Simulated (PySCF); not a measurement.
CH5NSi: localise calculation

System: CH5NSi, SMILES C[Si]N.
Method: wB97M-V/jun-cc-pV(D+d)Z, RKS (PySCF 2.14.0).

The geometry comes from this level: PBE0-D4/def2-TZVP.

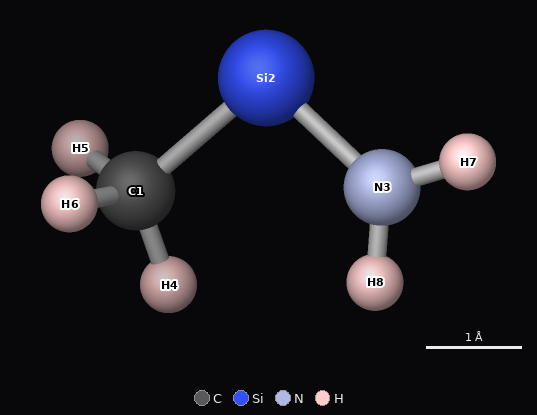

Figure 1. The structure as given in the input (ball-and-stick view, seen at a tilt; atoms are numbered from 1 in the order of the input). Bond lengths as drawn: C–H 1.09 to 1.10 Å, C–Si 1.90 Å, H–N 1.01 Å and N–Si 1.71 Å.

Input file (run.py):
```python
import numpy
from pyscf import gto, dft, lo

mol = gto.M(
    atom='geometry.xyz',
    charge=0,
    verbose=3,
    max_memory=1860,
    basis='jun-cc-pv(d+d)z',
)

mf = dft.RKS(mol, xc='wb97m-v')
mf.nlcgrids.level = 1
mf.kernel()

e_tot = mf.e_tot
print('Final energy', e_tot)
occ = mf.mo_coeff[:, 7:mol.nelec[0]]
loc = lo.ER(mol, occ).kernel()
r1 = numpy.einsum('xij,ip,jp->px', mol.intor('int1e_r'), loc, loc)
spread = numpy.einsum('ij,ip,jp->p', mol.intor('int1e_r2'), loc, loc) - (r1 ** 2).sum(1)
centres = r1 * 0.529177
print('orbital  centre (A)  spread (bohr^2)')
for i, (c, s) in enumerate(zip(centres, spread), 1):
    print('%3d %9.4f %9.4f %9.4f %9.4f' % (i, *c, s))
```

File geometry.xyz:
```
8
CH5NSi
C     -0.660000     0.824700    -0.552100
Si     0.963800     0.653800     0.427700
N      0.932200    -1.034400     0.690700
H     -1.026400    -0.101800    -1.004300
H     -0.562500     1.583400    -1.334100
H     -1.431400     1.195000     0.135900
H      1.651200    -1.501900     1.220100
H      0.225200    -1.675700     0.360300
```

Machine: 1 thread of Arm Neoverse V1, 24 GiB of memory available, shared host.

Launched with:
```bash
OMP_NUM_THREADS=1 python run.py
```

Output:
```
converged SCF energy = -385.297776090549
Final energy -385.2977760905492
orbital  centre (A)  spread (bohr^2)
  1    0.9415   -1.3559    0.9219    2.8661
  2   -1.1491    1.0656   -0.0822    2.8145
  3    0.8201   -0.5456    0.7955    2.6809
  4    1.0326   -1.1812    0.7370    3.6586
  5   -0.8922    0.1985   -0.8479    2.7223
  6   -0.5808    1.3272   -1.0652    2.7202
  7   -0.0598    0.7421   -0.2086    3.5799
  8    0.9430   -1.0188    0.3132    3.3865
  9    1.3904    1.0687    0.6182    5.8189
```

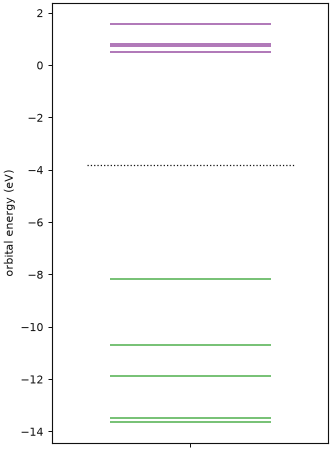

Figure 2. Orbital energies near the frontier; the dotted line parts filled from empty levels, and levels within 0.02 eV of each other stand side by side. Highest filled −8.19 eV, lowest empty 0.52 eV, 8.71 eV apart.

Results in brief:

| quantity | value |
| --- | --- |
| outcome | converged |
| total energy | −385.297776 hartree |
| basis functions | 88 |
| HOMO | −8.19 eV |
| LUMO | 0.52 eV |
| dipole moment | 1.88 D |
| wall time | 94 s |
| peak memory | 0.47 GiB |
